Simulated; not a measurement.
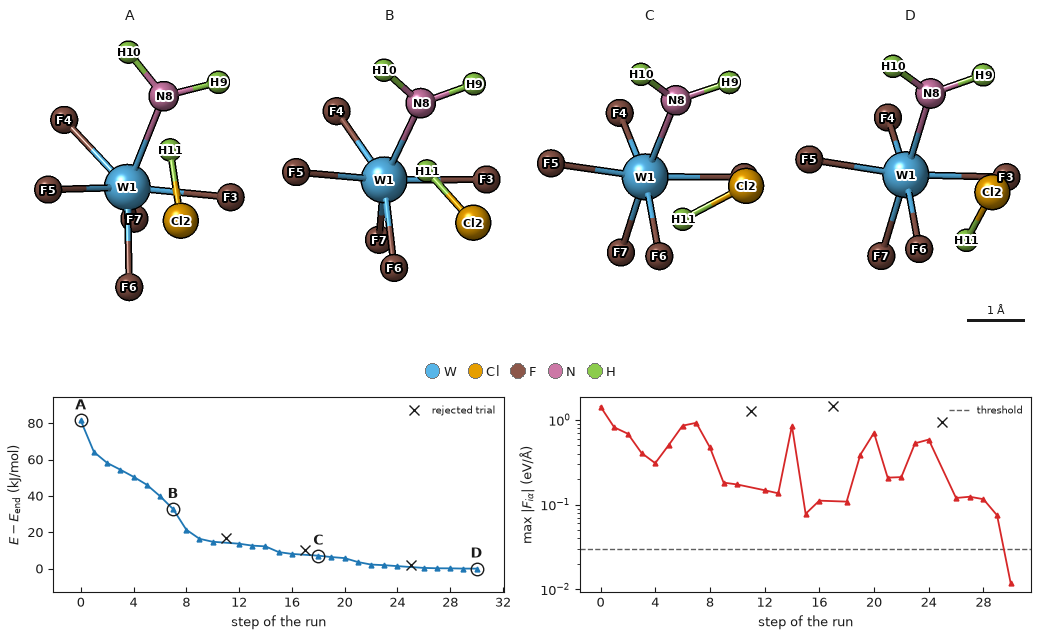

Frames of a relaxation of WNH3ClF5, marked on the history of the run. A ball-and-stick model, seen from a free direction.

The run was meant to prepare an end point of a later path (reaction) calculation, from a guessed geometry; whether the relaxed structure still is that end point isn't judged here.

Computed with RHF/def2-SVP.

The input:
```yaml
crystal:
  periodic: [false, false, false]
  atoms:
    - { symbol: W, position_ang: [0.254494, 0.308527, -0.331374] }
    - { symbol: Cl, position_ang: [0.497004, -0.505187, 3.166357] }
    - { symbol: F, position_ang: [1.913921, -0.473691, -0.122907] }
    - { symbol: F, position_ang: [-0.280322, 1.797194, -1.285981] }
    - { symbol: F, position_ang: [-1.225796, 0.76257, 0.654454] }
    - { symbol: F, position_ang: [-0.367072, -1.36644, 0.093985] }
    - { symbol: F, position_ang: [0.414763, -0.291648, -2.061034] }
    - { symbol: "N", position_ang: [1.268301, 1.636792, 0.796997] }
    - { symbol: H, position_ang: [2.263964, 1.542743, 0.886617] }
    - { symbol: H, position_ang: [0.934733, 2.585928, 0.831245] }
    - { symbol: H, position_ang: [0.789409, 0.736413, 2.81934] }
basis:
  gaussian: { orbitals: def2-SVP }
hamiltonian:
  xc: hf
relax:
  f_tol: 0.03
  max_steps: 50
```

Command:
```bash
dft run input.yaml --threads 4 --pin off --max-ram 5120MiB --backend cpu --events-out ev --progress --plain --runs-dir out
```

> Describe the path.

The largest move after the best rigid fit is that of H11, 1.64 Å. By element the largest moves are H 1.64 Å, F 1.15 Å, Cl 0.96 Å, W 0.30 Å, N 0.24 Å. Some distances before and after: W1–Cl2 3.599 → 4.488 Å, W1–N8 2.016 → 1.904 Å, Cl2–H11 1.322 → 1.275 Å, W1–F6 1.837 → 1.862 Å. Bond angles that change, for instance: F7–W1–N8 134.3° → 178.3°, F3–W1–F4 131.3° → 90.8°, F5–W1–F7 131.0° → 94.7°. Over 27 accepted moves (30 points after the start) the energy falls by 81.5 kJ/mol. The largest force component goes from 1.4 to 0.012 eV/Å. The line search rejected the trial steps at points 11, 17, 25 of the run, counted from 0. The run took 72 s on 4 threads of Arm Neoverse V1, on a shared host, peak memory 0.46 GiB. From step 0 to 7: Cl2 moves most (1.28 Å), energy −48.7 kJ/mol. From step 7 to 18: H11 moves most (0.86 Å), energy −25.6 kJ/mol. From step 18 to 30: H11 moves most (0.97 Å), energy −7.12 kJ/mol.

```
step  E − E(0), kJ/mol  largest force component, eV/Å      note
   0              0.00                         1.4374          
   1            -17.33                         0.8192          
   2            -23.35                         0.6873          
   3            -27.06                         0.4075          
   4            -30.98                         0.3088          
   5            -35.33                         0.5081          
   6            -41.57                         0.8560          
   7            -48.72                         0.9248          
   8            -60.06                         0.4744          
   9            -65.07                         0.1820          
  10            -66.70                         0.1730          
  11            -64.89                         1.2856  rejected
  12            -67.77                         0.1480          
  13            -68.83                         0.1360          
  14            -69.23                         0.8502          
  15            -72.38                         0.0779          
  16            -73.39                         0.1114          
  17            -71.47                         1.4757  rejected
  18            -74.36                         0.1085          
  19            -75.11                         0.3879          
  21            -77.84                         0.2083          
  22            -79.24                         0.2114          
  23            -79.58                         0.5298          
  24            -80.10                         0.5863          
  25            -79.26                         0.9365  rejected
  26            -81.08                         0.1198          
  27            -81.28                         0.1239          
  28            -81.32                         0.1160          
  29            -81.45                         0.0749          
  30            -81.47                         0.0117
```

Limits of the set-up: the start holds two separate molecules, 2.3 Å apart at their closest, whose relative position is a soft coordinate and is computed without a dispersion correction; Hartree-Fock leaves out electron correlation.
